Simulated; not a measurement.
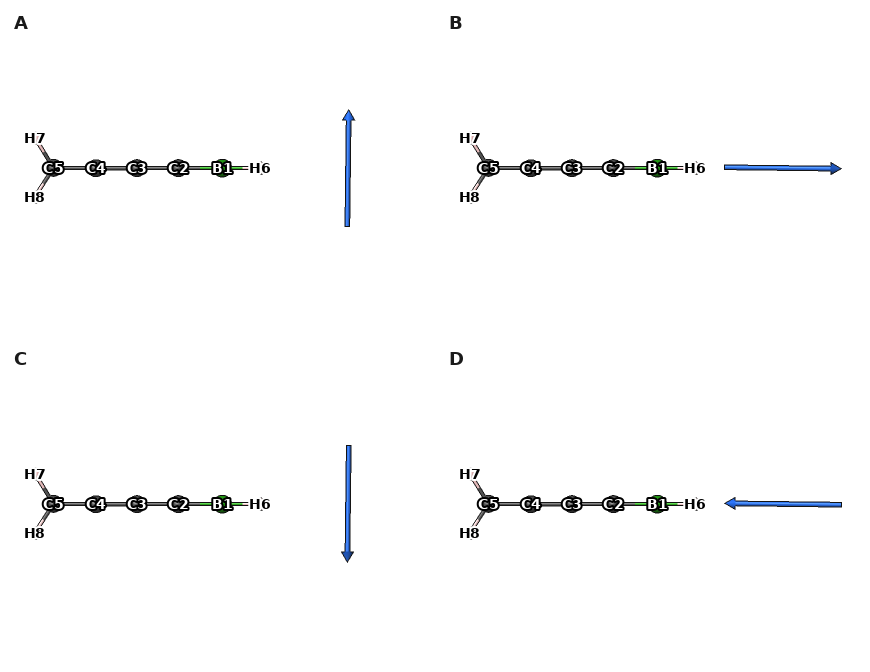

The same molecule four times, each with an arrow. Computed geometry: PBE-D4/def2-SVP optimisation. No frequency run is at hand to confirm it as a minimum. Properties computed with RKS PBE-D4/def2-SVP.

**Which arrow points along the dipole moment, from the negative to the positive end?**

D. The dipole moment is 1.19 D; it points from the side of H6 to the side of H7, H8 (the outermost atoms at the two ends).

Cost: the run behind this (8 atoms in its input) took 11 s of wall time on 2 threads of Arm Neoverse V1. The host was shared, and the program was a development build.
